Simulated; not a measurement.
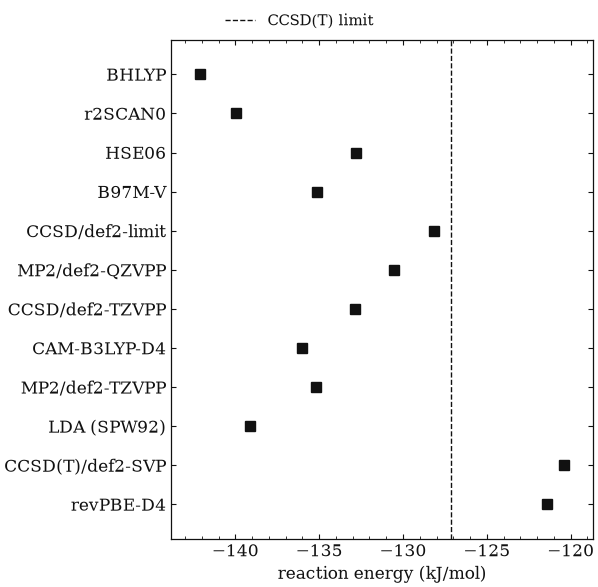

Electronic reaction energy of Si₃H₆ClF (F[Si]([SiH3])([SiH3])Cl) + ZnClF ([F][Zn][Cl]) → Si₂H₃ClF₂ (F[Si](F)([SiH3])Cl) + ZnSiH₃Cl ([SiH3][Zn][Cl]) (SMILES in brackets) at several levels (functionals in def2-TZVPP unless a basis is named), isolated molecules at PBE0-D4 triple-zeta geometries, minima by their frequencies, no zero-point or thermal terms. The line is frozen-core CCSD(T) at the basis limit (MP2 extrapolated from triple and quadruple zeta, plus CCSD(T) less MP2 in a smaller set). Choice of cores on heavy atoms: Zn/Cu 3s3p. No dispersion term is added to BHLYP, r2SCAN0 and HSE06. The distance of MP2/def2-QZVPP, CCSD/def2-TZVPP, MP2/def2-TZVPP and CCSD(T)/def2-SVP to the limit includes basis error. The limit lies 4.7 kJ/mol from CCSD(T)/def2-TZVPP, so the line itself is uncertain by a part of that.

What do zero-point energy and temperature add?

Zero-point change 1.8 kJ/mol; at 298.15 K and 1 bar the CCSD(T) limit plus thermal terms gives an enthalpy of reaction of −126.8 and a free energy of −126.0 kJ/mol (harmonic PBE0-D4 modes, ideal gas).

Which level comes closest to the line (CCSD(T) limit), and which misses most?

Closest CCSD/def2-limit (−128.1 kJ/mol), against −127.1 kJ/mol; farthest BHLYP (−142.1 kJ/mol).

Caveats: no scalar relativity up to krypton.
